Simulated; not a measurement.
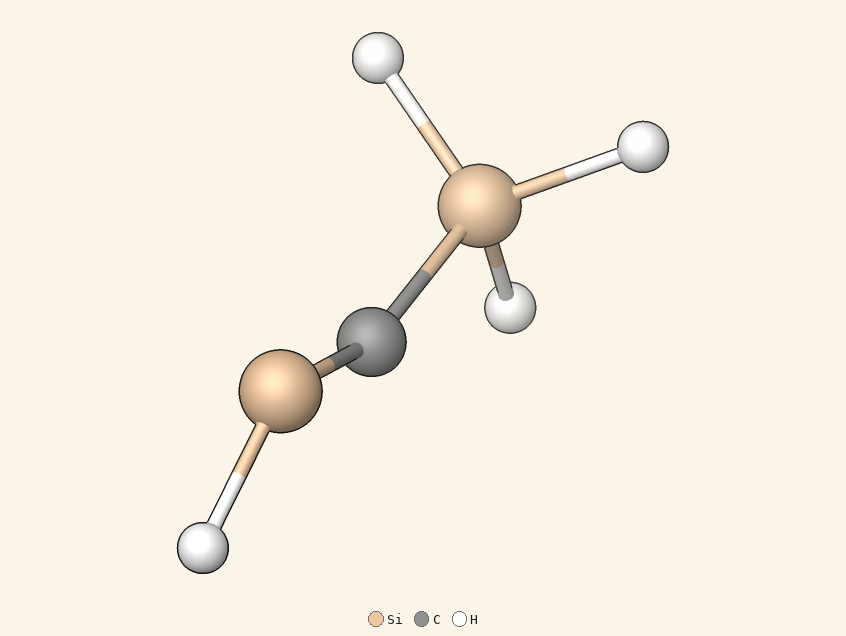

The geometry was computed by an optimisation with PBE0-D4/def2-TZVP. No frequency run is at hand to confirm it as a minimum. Properties computed with RKS PBE0-D4/def2-TZVPP.

What does the calculation give?

The species is CH₄Si₂.
- HOMO energy (Kohn–Sham orbital): −6.93 eV
- LUMO energy (Kohn–Sham orbital): −3.18 eV
- HOMO–LUMO gap: 3.75 eV
- dispersion correction: −12.0 kJ/mol

The PBE0-D4/def2-TZVPP run behind this (7 atoms in its input) needed 2.1 s on 2 threads of Arm Neoverse V2. The host was shared with other jobs. The program was a development build.
